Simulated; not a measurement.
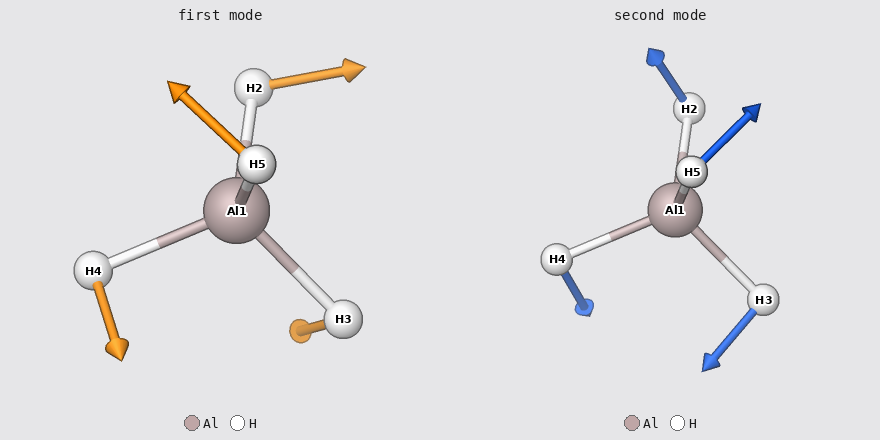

The system is AlH4, spin multiplicity 2; the picture shows the reference structure; its two panels give the patterns of the first and the second mode as arrows. The first coordinate is: normal mode 1 (751 cm⁻¹, of the parent); the second: normal mode 2 (751 cm⁻¹, of the parent). Nothing is relaxed (straight displacements along the two mass-weighted modes). The grid has 15 × 15 points. Points are written as (first, second). Energies: kcal/mol, counted from the ion of charge +0 at the geometry of the relaxed parent of charge -1. Energies and slopes of some neighbouring points disagree (a jump in structure or state, or too coarse a mesh). Near the degeneracy a single determinant is a rough description. Theory: UKS PBE0-D4/def2-TZVPD.

Its coordinates:

```xyz
5

Al    0.0000    0.0000   -0.0004
H     1.4605   -0.5103    0.5622
H    -1.1971   -0.6116    0.9498
H    -0.2059   -0.5229   -1.5478
H    -0.0574    1.6448    0.0362
```

Range: normal mode 1 (751 cm⁻¹, of the parent) from −1.001 to 1.001 amu½·Å; normal mode 2 (751 cm⁻¹, of the parent) from −1.001 to 1.001 amu½·Å.

> What will the energy surface look like?

The lowest grid point is at (−0.286 amu½·Å, 0.572 amu½·Å), −9.3 kcal/mol from the ion of charge +0 at the geometry of the relaxed parent of charge -1. Some other grid points that lie below all their computed neighbours, which need not make them true minima: (−0.429 amu½·Å, −0.572 amu½·Å) (0.035 kcal/mol higher); (0.715 amu½·Å, 0.000 amu½·Å) (0.05 kcal/mol higher). The highest grid point, (1.001 amu½·Å, 1.001 amu½·Å), lies 30.5 kcal/mol above the lowest.

| second ↓, first → | −1.001 | −0.858 | −0.715 | −0.572 | −0.429 | −0.286 | −0.143 | 0.000 | 0.143 | 0.286 | 0.429 | 0.572 | 0.715 | 0.858 | 1.001 |
| --- | --- | --- | --- | --- | --- | --- | --- | --- | --- | --- | --- | --- | --- | --- | --- |
| 1.001 | 5.2 | 0.8 | −2.5 | −4.7 | −5.8 | −6.0 | −5.2 | −3.6 | −1.1 | 2.3 | 6.4 | 11.4 | 15.7 | 18.1 | 21.2 |
| 0.858 | 3.7 | −0.8 | −4.2 | −6.4 | −7.7 | −7.9 | −7.3 | −5.8 | −3.5 | −0.5 | 3.4 | 8.0 | 9.1 | 11.1 | 13.8 |
| 0.715 | 2.9 | −1.7 | −5.1 | −7.4 | −8.7 | −9.0 | −8.5 | −7.1 | −5.0 | −2.1 | 1.5 | 2.9 | 3.6 | 5.2 | 7.6 |
| 0.572 | 2.7 | −1.9 | −5.3 | −7.6 | −8.9 | −9.3 | −8.8 | −7.5 | −5.5 | −2.7 | −0.8 | −1.3 | −0.8 | 0.4 | 2.5 |
| 0.429 | 3.2 | −1.4 | −4.8 | −7.0 | −8.3 | −8.6 | −8.2 | −6.9 | −5.0 | −2.3 | −3.8 | −4.5 | −4.3 | −3.3 | −1.5 |
| 0.286 | 4.2 | −0.3 | −3.6 | −5.8 | −7.0 | −7.2 | −6.7 | −5.5 | −3.5 | −4.3 | −6.0 | −6.9 | −6.9 | −6.0 | −4.4 |
| 0.143 | 5.9 | 1.5 | −1.7 | −3.8 | −4.9 | −5.1 | −4.5 | −3.2 | −3.0 | −5.6 | −7.4 | −8.4 | −8.5 | −7.8 | −6.2 |
| 0.000 | 5.8 | 1.8 | −1.0 | −2.7 | −3.3 | −3.0 | −1.9 | 0.0 | −3.5 | −6.2 | −8.0 | −9.0 | −9.2 | −8.6 | −7.1 |
| −0.143 | 3.4 | −0.6 | −3.4 | −5.1 | −5.9 | −5.7 | −4.7 | −2.9 | −3.5 | −6.1 | −7.9 | −8.9 | −9.0 | −8.4 | −6.9 |
| −0.286 | 1.6 | −2.4 | −5.2 | −7.0 | −7.7 | −7.6 | −6.7 | −5.0 | −2.7 | −5.3 | −7.0 | −7.9 | −8.0 | −7.2 | −5.7 |
| −0.429 | 0.5 | −3.5 | −6.3 | −8.1 | −8.9 | −8.8 | −7.9 | −6.2 | −3.9 | −3.7 | −5.2 | −6.0 | −5.9 | −5.1 | −3.5 |
| −0.572 | 0.0 | −3.9 | −6.7 | −8.4 | −9.2 | −9.1 | −8.2 | −6.5 | −4.1 | −1.3 | −2.6 | −3.2 | −2.9 | −1.9 | −0.2 |
| −0.715 | 0.2 | −3.6 | −6.3 | −8.0 | −8.7 | −8.6 | −7.6 | −5.9 | −3.4 | −0.2 | 1.0 | 0.7 | 1.1 | 2.4 | 4.3 |
| −0.858 | 1.1 | −2.5 | −5.2 | −6.8 | −7.4 | −7.2 | −6.1 | −4.2 | −1.6 | 1.8 | 5.5 | 5.5 | 6.3 | 7.8 | 10.0 |
| −1.001 | 2.8 | −0.7 | −3.2 | −4.6 | −5.1 | −4.8 | −3.5 | −1.5 | 1.3 | 4.9 | 9.2 | 11.6 | 12.6 | 14.4 | 16.9 |

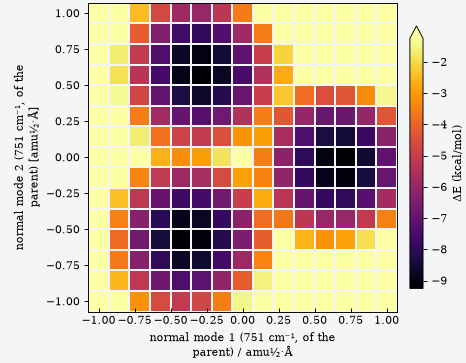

Drawn: one coloured cell a grid point, one colour for all values above the top of the scale.

Time for the 225 points that were run: 10 min on 1 thread of Arm Neoverse V1, with other jobs on the host.
